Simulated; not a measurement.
**CH7FOSi: a changed input and its effect**

System: CH7FOSi.
Method of the first run: RKS PBE-D4/def2-SVP.

The geometry comes from this level: PBE0-D4/def2-TZVP. Text and figures count atoms from 1; the logs count them from 0 in places.

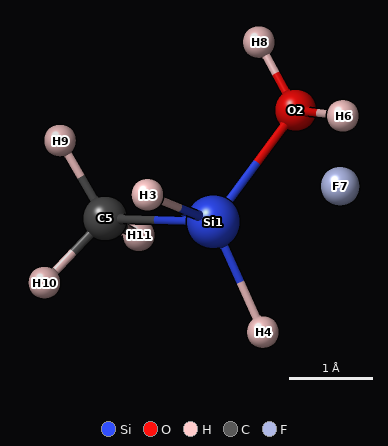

The structure (ball-and-stick view, seen at a tilt; atoms are numbered from 1 in the order of the input). Bond lengths as drawn: C–H 1.09 to 1.10 Å, C–Si 1.89 Å, H–O 0.96 to 1.08 Å, H–Si 1.48 Å and O–Si 1.85 Å.

### Input file, the first run
```yaml
crystal:
  periodic: [false, false, false]
  atoms:
    - {symbol: Si, position_ang: [-0.234182, 0.249168, -0.572322]}
    - {symbol: O, position_ang: [0.930197, 1.011724, 0.650577]}
    - {symbol: H, position_ang: [0.349550, -0.435039, -1.752263]}
    - {symbol: H, position_ang: [-1.524648, 0.962191, -0.683344]}
    - {symbol: C, position_ang: [-0.646905, -1.211788, 0.551188]}
    - {symbol: H, position_ang: [1.148132, 1.691690, -0.164077]}
    - {symbol: F, position_ang: [0.584335, 1.859145, -1.317223]}
    - {symbol: H, position_ang: [1.645231, 0.463231, 0.985260]}
    - {symbol: H, position_ang: [0.216343, -1.853308, 0.758261]}
    - {symbol: H, position_ang: [-1.386956, -1.835821, 0.038345]}
    - {symbol: H, position_ang: [-1.080996, -0.901193, 1.505498]}
basis:
  gaussian: {orbitals: def2-SVP}
hamiltonian: {xc: pbe, dispersion: d4}
```

Command:
```bash
dft run in.yaml --threads 4 --pin off --events-out ev --progress --plain --max-ram 9574MiB
```

Hardware: 4 threads of Arm Neoverse V1, 23 GiB of memory available, shared host.

### Output (the first run)
```
Functional definition: PBE
  parameter kappa = 0.804
  parameter beta = 0.06672455060314922
  exchange = pbe_x(kappa = kappa, mu = beta*pi^2/3)
  correlation = pbe_c(beta = beta)
1051 factors; their error is unknown
mean field evaluation 1: about -13765.0519 eV, gradient 7.1e1 eV
mean field evaluation 2: about -13749.6664 eV, gradient 1.1e2 eV
mean field evaluation 4: about -13775.4229 eV, gradient 6.6e0 eV
mean field evaluation 8: about -13775.5188 eV, gradient 1.3e-1 eV
mean field evaluation 16: about -13775.4613 eV, gradient 4.2e-5 eV
mean field -13775.46128561 eV, -506.2388649031 hartree, gradient 4.2e-5 eV, S^2 0.000000; 0 other end points of the search recorded, 0 dependent functions left out
reference -13775.46131775 eV, -506.2388660841 hartree; 22, 22 occupied and 73, 73 virtual orbitals, 1051 factors
Total energy: -13775.63647282 eV, -506.2453029142 hartree
```

For the second run the input was changed thus:
```diff
-    - {symbol: Si, position_ang: [-0.234182, 0.249168, -0.572322]}
-    - {symbol: O, position_ang: [0.930197, 1.011724, 0.650577]}
-    - {symbol: H, position_ang: [0.349550, -0.435039, -1.752263]}
-    - {symbol: H, position_ang: [-1.524648, 0.962191, -0.683344]}
-    - {symbol: C, position_ang: [-0.646905, -1.211788, 0.551188]}
-    - {symbol: H, position_ang: [1.148132, 1.691690, -0.164077]}
-    - {symbol: F, position_ang: [0.584335, 1.859145, -1.317223]}
-    - {symbol: H, position_ang: [1.645231, 0.463231, 0.985260]}
-    - {symbol: H, position_ang: [0.216343, -1.853308, 0.758261]}
-    - {symbol: H, position_ang: [-1.386956, -1.835821, 0.038345]}
-    - {symbol: H, position_ang: [-1.080996, -0.901193, 1.505498]}
+    - {symbol: Si, position_ang: [-0.114458, -0.513013, -0.865773]}
+    - {symbol: O, position_ang: [1.075592, 0.650716, -0.687114]}
+    - {symbol: H, position_ang: [0.503715, -1.747603, -1.420060]}
+    - {symbol: H, position_ang: [-1.130246, -0.026486, -1.837952]}
+    - {symbol: C, position_ang: [-0.825955, -0.771992, 0.820923]}
+    - {symbol: H, position_ang: [0.996203, 1.700039, 0.595348]}
+    - {symbol: F, position_ang: [0.858569, 2.252412, 1.346368]}
+    - {symbol: H, position_ang: [1.558157, 0.932756, -1.465738]}
+    - {symbol: H, position_ang: [-0.067638, -1.154958, 1.507218]}
+    - {symbol: H, position_ang: [-1.648277, -1.490638, 0.780889]}
+    - {symbol: H, position_ang: [-1.205560, 0.168766, 1.225791]}
```

How does the second run compare with the first run?

With the same method and basis, the second run lies 17.7 kcal/mol lower.

### Output (the second run)
```
Functional definition: PBE
  parameter kappa = 0.804
  parameter beta = 0.06672455060314922
  exchange = pbe_x(kappa = kappa, mu = beta*pi^2/3)
  correlation = pbe_c(beta = beta)
1051 factors; their error is unknown
mean field evaluation 1: about -13765.1195 eV, gradient 7.5e1 eV
mean field evaluation 2: about -13743.6320 eV, gradient 1.2e2 eV
mean field evaluation 4: about -13776.1789 eV, gradient 7.9e0 eV
mean field evaluation 8: about -13776.2963 eV, gradient 5.7e-2 eV
mean field evaluation 16: about -13776.2393 eV, gradient 2.4e-5 eV
mean field -13776.23926919 eV, -506.2674552725 hartree, gradient 2.4e-5 eV, S^2 0.000000; 0 other end points of the search recorded, 0 dependent functions left out
reference -13776.23930224 eV, -506.2674564871 hartree; 22, 22 occupied and 73, 73 virtual orbitals, 1051 factors
Total energy: -13776.40514964 eV, -506.2735512663 hartree
```

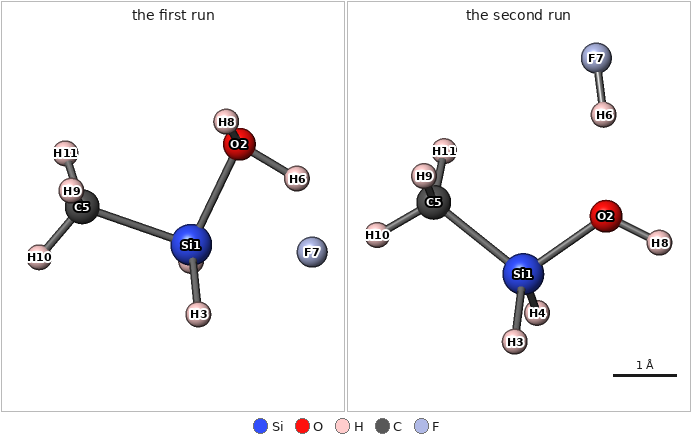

The two input geometries at one scale (ball-and-stick view, seen at a tilt). The largest move after the best rigid fit is that of F7, 3.29 Å. Largest moves by element: F 3.29 Å, H 2.49 Å, O 1.22 Å, Si 0.57 Å, C 0.15 Å. Among the contacts that change: O2–H6 1.083 → 1.659 Å, H6–F7 1.294 → 0.942 Å, Si1–O2 1.853 → 1.674 Å, Si1–C5 1.889 → 1.849 Å.

### The two runs side by side

```tsv
quantity	the first run	the second run
outcome	converged	converged
total energy (hartree)	−506.245303	−506.273551
basis functions	95	95
wall time (shared host)	0.65 s	0.7 s
```
